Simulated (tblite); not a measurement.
**Geometry relaxation of C3H8GeN2Si (part 2 of 2)**

Continued. System: C3H8GeN2Si. Method: GFN2-xTB geometry optimisation, gas phase (tblite 0.8.0). 

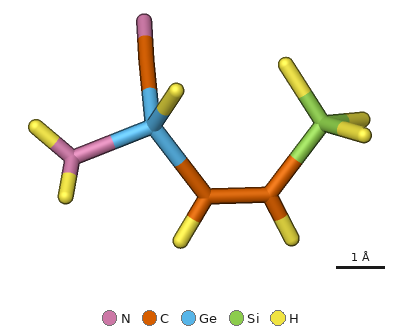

*The geometry at step 115 of the log (stick view, seen at a tilt).*

## Trajectory as extended XYZ, continued
```
15
Properties=species:S:1:pos:R:3:forces:R:3 step=86 energy=-541.53493
N     1.5922   -2.3568   -1.7172   -0.0150   0.0110   0.0180
C     1.4323   -1.5439   -0.9268    0.0080  -0.0090  -0.0110
Ge    1.1386   -0.1878    0.4112   -0.0010  -0.0130  -0.0210
N     2.7296    0.6752    0.5056   -0.0290   0.0370   0.0250
C    -0.1510    1.1588   -0.1651    0.0010   0.0000   0.0060
C    -1.4611    1.0114   -0.3264    0.0010  -0.0010   0.0000
Si   -2.4621   -0.5667   -0.0853   -0.0110  -0.0130  -0.0240
H     0.7447   -0.9846    1.6511    0.0070   0.0080   0.0090
H     3.5616    0.1304    0.6776    0.0310  -0.0290  -0.0070
H     2.7665    1.5079    1.0771    0.0040  -0.0120  -0.0110
H     0.3114    2.1207   -0.3716   -0.0060   0.0090   0.0180
H    -2.0263    1.8823   -0.6498   -0.0110  -0.0060  -0.0160
H    -3.2482   -0.7712   -1.3046   -0.0030   0.0090   0.0030
H    -3.3590   -0.3592    1.0584    0.0250  -0.0020  -0.0010
H    -1.5736   -1.7085    0.1440    0.0000   0.0100   0.0110
15
Properties=species:S:1:pos:R:3:forces:R:3 step=96 energy=-541.53607
N     1.5615   -2.3644   -1.7103   -0.0010   0.0310   0.0230
C     1.4239   -1.5420   -0.9255   -0.0160  -0.0220   0.0000
Ge    1.1386   -0.1850    0.4152    0.0060  -0.0090  -0.0260
N     2.7303    0.6745    0.5092    0.0010   0.0000  -0.0100
C    -0.1527    1.1628   -0.1568    0.0010  -0.0010   0.0060
C    -1.4595    1.0088   -0.3373   -0.0030   0.0010   0.0050
Si   -2.4571   -0.5711   -0.0984   -0.0040   0.0020   0.0100
H     0.7544   -0.9846    1.6559   -0.0040   0.0050   0.0100
H     3.5621    0.1287    0.6828    0.0080  -0.0070  -0.0060
H     2.7720    1.5152    1.0667    0.0030   0.0060   0.0120
H     0.3075    2.1295   -0.3460   -0.0090   0.0060   0.0030
H    -2.0292    1.8763   -0.6618    0.0080   0.0100  -0.0130
H    -3.2579   -0.7734   -1.3074   -0.0010   0.0010  -0.0040
H    -3.3365   -0.3617    1.0587    0.0070  -0.0050  -0.0050
H    -1.5618   -1.7055    0.1332    0.0060  -0.0170  -0.0060
15
Properties=species:S:1:pos:R:3:forces:R:3 step=105 energy=-541.53685
N     1.5450   -2.3639   -1.7022   -0.0120   0.0250   0.0240
C     1.4051   -1.5418   -0.9176    0.0080  -0.0090  -0.0060
Ge    1.1370   -0.1788    0.4203    0.0030  -0.0090  -0.0050
N     2.7332    0.6767    0.5022    0.0010  -0.0020   0.0160
C    -0.1554    1.1691   -0.1468    0.0000   0.0020   0.0000
C    -1.4584    1.0073   -0.3471    0.0020  -0.0010   0.0020
Si   -2.4500   -0.5765   -0.1060   -0.0030   0.0060   0.0070
H     0.7574   -0.9731    1.6661   -0.0020   0.0030   0.0110
H     3.5629    0.1246    0.6683    0.0000  -0.0030  -0.0140
H     2.7801    1.5075    1.0753    0.0020  -0.0040  -0.0060
H     0.2989    2.1406   -0.3234    0.0060   0.0050  -0.0140
H    -2.0257    1.8727   -0.6819   -0.0070  -0.0020   0.0080
H    -3.2626   -0.7751   -1.3074   -0.0020  -0.0020  -0.0070
H    -3.3166   -0.3672    1.0608    0.0030  -0.0090  -0.0050
H    -1.5554   -1.7141    0.1174    0.0020  -0.0010  -0.0110
15
Properties=species:S:1:pos:R:3:forces:R:3 step=115 energy=-541.53840
N     1.4808   -2.3566   -1.6701    0.0090  -0.0150  -0.0120
C     1.3705   -1.5334   -0.8824   -0.0130  -0.0090   0.0170
Ge    1.1305   -0.1623    0.4490    0.0040   0.0220  -0.0240
N     2.7385    0.6729    0.4978    0.0030  -0.0060   0.0090
C    -0.1596    1.1823   -0.1336    0.0130   0.0030  -0.0020
C    -1.4579    1.0078   -0.3535    0.0110  -0.0030   0.0070
Si   -2.4299   -0.5907   -0.1276   -0.0130   0.0130   0.0010
H     0.7472   -0.9328    1.7083    0.0050  -0.0060   0.0060
H     3.5673    0.1084    0.6246   -0.0190   0.0120   0.0000
H     2.8157    1.4973    1.0763    0.0090  -0.0030   0.0010
H     0.2903    2.1563   -0.3074   -0.0020   0.0070  -0.0010
H    -2.0302    1.8673   -0.6949   -0.0040  -0.0090   0.0020
H    -3.2692   -0.7681   -1.3135   -0.0030   0.0000  -0.0140
H    -3.2742   -0.4117    1.0598    0.0020  -0.0160   0.0100
H    -1.5242   -1.7286    0.0452   -0.0010   0.0090   0.0000
15
Properties=species:S:1:pos:R:3:forces:R:3 step=124 energy=-541.53907
N     1.4705   -2.3690   -1.6473    0.0010  -0.0140  -0.0030
C     1.3573   -1.5398   -0.8662    0.0010   0.0070   0.0090
Ge    1.1273   -0.1520    0.4507    0.0030   0.0160  -0.0190
N     2.7429    0.6694    0.4916   -0.0050  -0.0040   0.0040
C    -0.1628    1.1922   -0.1328    0.0040   0.0010   0.0060
C    -1.4610    1.0120   -0.3493    0.0000   0.0000   0.0060
Si   -2.4244   -0.5938   -0.1374   -0.0010   0.0060   0.0060
H     0.7405   -0.9091    1.7173    0.0050  -0.0060   0.0080
H     3.5627    0.0927    0.6193    0.0000   0.0060  -0.0020
H     2.8364    1.4961    1.0645   -0.0090  -0.0090  -0.0020
H     0.2810    2.1702   -0.3006    0.0010   0.0000  -0.0010
H    -2.0399    1.8696   -0.6837    0.0010   0.0020  -0.0030
H    -3.2690   -0.7566   -1.3223   -0.0040   0.0010  -0.0010
H    -3.2578   -0.4476    1.0627    0.0010  -0.0030  -0.0050
H    -1.5081   -1.7262    0.0116    0.0020  -0.0030  -0.0050
15
Properties=species:S:1:pos:R:3:forces:R:3 step=134 energy=-541.53946
N     1.4663   -2.3936   -1.6159    0.0000  -0.0070  -0.0030
C     1.3524   -1.5515   -0.8488    0.0000  -0.0020   0.0000
Ge    1.1281   -0.1510    0.4550    0.0000  -0.0020  -0.0050
N     2.7428    0.6716    0.4774   -0.0020   0.0000   0.0020
C    -0.1650    1.1942   -0.1197    0.0020  -0.0020  -0.0010
C    -1.4626    1.0153   -0.3408    0.0010   0.0020  -0.0010
Si   -2.4257   -0.5936   -0.1501    0.0020   0.0050   0.0000
H     0.7572   -0.9034    1.7302   -0.0030   0.0020   0.0030
H     3.5656    0.0994    0.6059   -0.0030   0.0030  -0.0010
H     2.8355    1.5035    1.0424    0.0010   0.0040   0.0040
H     0.2788    2.1736   -0.2792   -0.0010   0.0000   0.0000
H    -2.0398    1.8754   -0.6718   -0.0010   0.0020   0.0050
H    -3.2805   -0.7299   -1.3312   -0.0010  -0.0030  -0.0020
H    -3.2525   -0.4763    1.0572    0.0040   0.0040   0.0020
H    -1.5049   -1.7257   -0.0325    0.0000  -0.0070  -0.0020
```

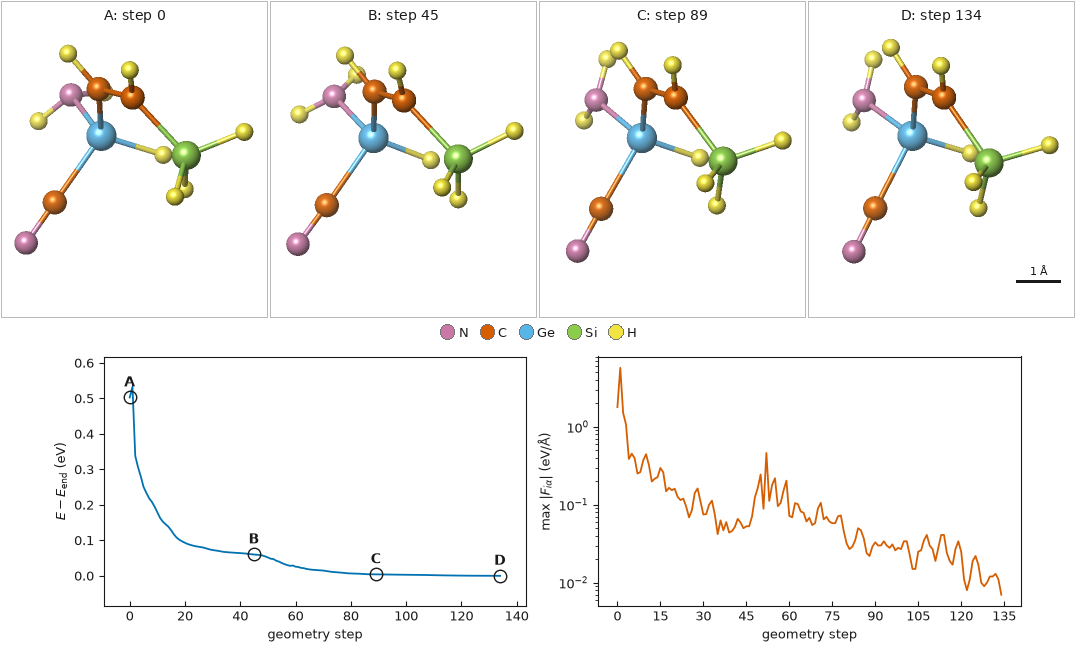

*Frames of the relaxation (ball-and-stick view, seen at a tilt) above the curves, on which the letters mark them (steps are counted from 0).*

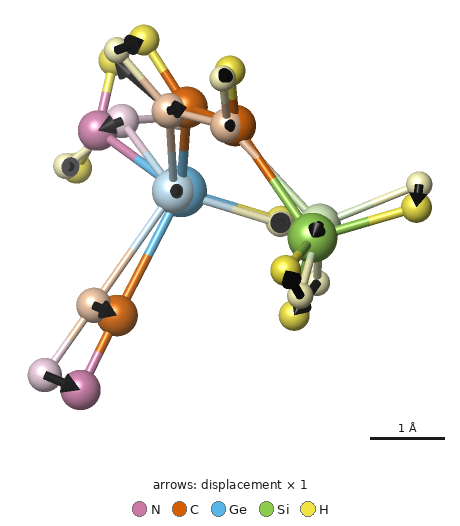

*Start (faint) and end (solid) with the displacements as black arrows, at true length (ball-and-stick view, seen at a tilt). The two geometries are laid on each other by the best rigid fit.*

The largest move after the best rigid fit is that of H10, 1.29 Å. By element the largest moves are H 1.29 Å, N 0.53 Å, C 0.36 Å, Si 0.31 Å, Ge 0.20 Å. Distances before and after: C6–Si7 1.834 → 1.885 Å, N4–H10 1.060 → 1.010 Å, Ge3–N4 1.855 → 1.812 Å, N4–H9 1.052 → 1.010 Å. Among the angles that change: Ge3–N4–H9 106.0° → 118.0°, Ge3–C5–H11 120.9° → 113.2°, N4–Ge3–H8 108.6° → 115.5°. Over 134 geometry steps the energy falls by 0.503 eV. The largest force component goes from 1.8 to 0.007 eV/Å. (Atoms are counted from 1 in the order of the input.)

The run was set up as follows.

## Input file
```
{"job": {"kind": "relax", "xc": "GFN2-xTB", "basis": "xTB"}, "charge": 0, "multiplicity": 1}
N      1.737700    -2.109200    -1.938100
C      1.458700    -1.344800    -1.104700
Ge     1.046400    -0.097700     0.286900
N      2.618000     0.727200     0.825400
C     -0.152500     1.220400    -0.426900
C     -1.484100     1.046200    -0.501400
Si    -2.299300    -0.483700     0.096300
H      0.446100    -0.858600     1.497700
H      3.396900     0.214500     0.338500
H      2.713900     0.522900     1.861200
H      0.223300     2.162400    -0.817400
H     -2.130600     1.818300    -0.914000
H     -3.015700    -1.190000    -0.992700
H     -3.255100    -0.183600     1.164800
H     -1.308200    -1.436300     0.602700
```

The first line tells a small driver script what to run in tblite; the rest is the geometry in Å.

Command:
```bash
OMP_NUM_THREADS=1 python <driver script> task.json out
```

## Results in brief

| quantity | value |
| --- | --- |
| outcome | converged |
| total energy | −541.5395 eV |
| hardware | 1 CPU thread, shared host |
| wall time | 1.1 s |
| peak memory | 0.18 GiB |

Hardware used: one thread of Intel Xeon Platinum 8375C. The machine was shared with other jobs.
